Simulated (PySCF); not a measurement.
# NPb3 (quartet): changing the method, part 3 of 3

PySCF 2.14.0; each run moves one setting of the base script, with the edits that it forces. The steps go on from the part before.

## Step 4: Gradient

Run 2 changes step after the SCF: mp2 → gradient.

The input, input.py:

```python
from pyscf import gto, scf

mol = gto.M(
    atom='N 0 0 -1.2359; Pb 1.9515 0 0.0275; Pb -0.9758 1.6901 0.0275; Pb -0.9758 -1.6901 0.0275',
    basis='sbkjc',
    ecp={'N': 'sbkjc', 'Pb': 'sbkjc'},
    charge=0,
    spin=3,
    symmetry=True,
    verbose=4,
)
mf = scf.UHF(mol)
mf.kernel()
mf.nuc_grad_method().kernel()
mf.dip_moment()
print('orbital energies (hartree):', [e[max(0, n-3):n+3].round(4) for e, n in zip(mf.mo_energy, mol.nelec)])
```

Command:

```console
> OMP_NUM_THREADS=1 python input.py
```

Standard output:

```text
[lines on the frontier levels of each cycle are left out]
[... 47 set-up lines left out, the same as in an earlier log ...]
init E= -18.2541459689299

cycle= 1 E= -19.2068379723328  delta_E= -0.953  |g|= 0.805  |ddm|= 2.23
cycle= 2 E= -18.648037261852  delta_E= 0.559  |g|= 1.33  |ddm|= 1.79
cycle= 3 E= -19.7143408234225  delta_E= -1.07  |g|= 0.222  |ddm|= 1.06
cycle= 4 E= -19.7462923711423  delta_E= -0.032  |g|= 0.0727  |ddm|= 0.24
cycle= 5 E= -19.7532747646223  delta_E= -0.00698  |g|= 0.0183  |ddm|= 0.165
cycle= 6 E= -19.7553786629623  delta_E= -0.0021  |g|= 0.0165  |ddm|= 0.0957
cycle= 7 E= -19.7572371131355  delta_E= -0.00186  |g|= 0.014  |ddm|= 0.0906
cycle= 8 E= -19.7591300516935  delta_E= -0.00189  |g|= 0.014  |ddm|= 0.0943
cycle= 9 E= -19.7614067949919  delta_E= -0.00228  |g|= 0.0107  |ddm|= 0.133
cycle= 10 E= -19.7631783866441  delta_E= -0.00177  |g|= 0.00473  |ddm|= 0.194
cycle= 11 E= -19.7629780700721  delta_E= 0.0002  |g|= 0.00609  |ddm|= 0.0605
cycle= 12 E= -19.7633733520111  delta_E= -0.000395  |g|= 0.00236  |ddm|= 0.0937
cycle= 13 E= -19.7633749383361  delta_E= -1.59e-06  |g|= 0.00262  |ddm|= 0.0315
cycle= 14 E= -19.7634275890272  delta_E= -5.27e-05  |g|= 0.0014  |ddm|= 0.0247
cycle= 15 E= -19.7634382971708  delta_E= -1.07e-05  |g|= 0.000684  |ddm|= 0.0244
cycle= 16 E= -19.7634334208693  delta_E= 4.88e-06  |g|= 0.00106  |ddm|= 0.0233
cycle= 17 E= -19.7634438379783  delta_E= -1.04e-05  |g|= 0.00021  |ddm|= 0.0183
cycle= 18 E= -19.7634440346575  delta_E= -1.97e-07  |g|= 3e-05  |ddm|= 0.00208
cycle= 19 E= -19.7634440365026  delta_E= -1.85e-09  |g|= 2.49e-05  |ddm|= 0.000288
cycle= 20 E= -19.7634440407554  delta_E= -4.25e-09  |g|= 4.35e-06  |ddm|= 0.000293
cycle= 21 E= -19.7634440408695  delta_E= -1.14e-10  |g|= 1.58e-06  |ddm|= 6.24e-05
Extra cycle  E= -19.7634440408784  delta_E= -8.87e-12  |g|= 1.28e-06  |ddm|= 5.68e-06
converged SCF energy = -19.7634440408784  <S^2> = 3.9668  2S+1 = 4.1069697

******** <class 'pyscf.grad.uhf.Gradients'> for <class 'pyscf.scf.uhf_symm.SymAdaptedUHF'> ********
unit = Eh/Bohr

WARN: Unable to to identify input symmetry using original axes.
Different symmetry axes will be used.

--------------- SymAdaptedUHF gradients ---------------
         x                y                z
0 N    -0.0000019963    -0.0000000000    -0.0241757807
1 Pb     0.0276362467    -0.0000000000     0.0080597034
2 Pb    -0.0138171252     0.0239329480     0.0080580387
3 Pb    -0.0138171252    -0.0239329480     0.0080580387
----------------------------------------------
Dipole moment(X, Y, Z, Debye):  0.00065,  0.00000,  2.27227
orbital energies (hartree): [array([-0.236 , -0.236 , -0.2235, -0.0029, -0.0029,  0.0073]), array([-0.2981, -0.2981, -0.2488, -0.0023, -0.0023,  0.0207])]
```

It took 5.8 s on 1 thread of Arm Neoverse N1, shared host.

Result: E(SCF) = -19.763444 Eh (no change), ⟨S²⟩ = 3.967, μ = 2.27 D.

## Step 5: All runs together

This closing draws on all 3 parts.

```
                  run  E(SCF) (hartree)  from base (eV)  cycles  gap, α spin (eV)  SCF dipole (D)              after the SCF
                 base        -19.763444               0      21              6.00            2.27  MP2 correlation -5.592 eV
geometry optimisation        -19.763444          0.0000      21              6.00             n/a                  -0.251 eV
             gradient        -19.763444          0.0000      21              6.00            2.27                        n/a
```

SCF columns refer to the geometry typed in the script.

Wall time on 1 thread of Arm Neoverse N1, shared host, start-up included: base 1.8 s; geometry optimisation 32 s; gradient 5.8 s.

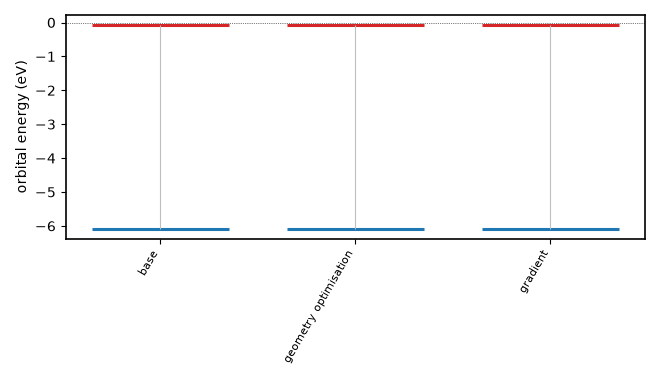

Highest filled (blue) and lowest empty (red) level of each run. Open-shell runs show the α spin alone.

What this shows: The dearest run is “geometry optimisation”, at 32 s against 1.8 s.
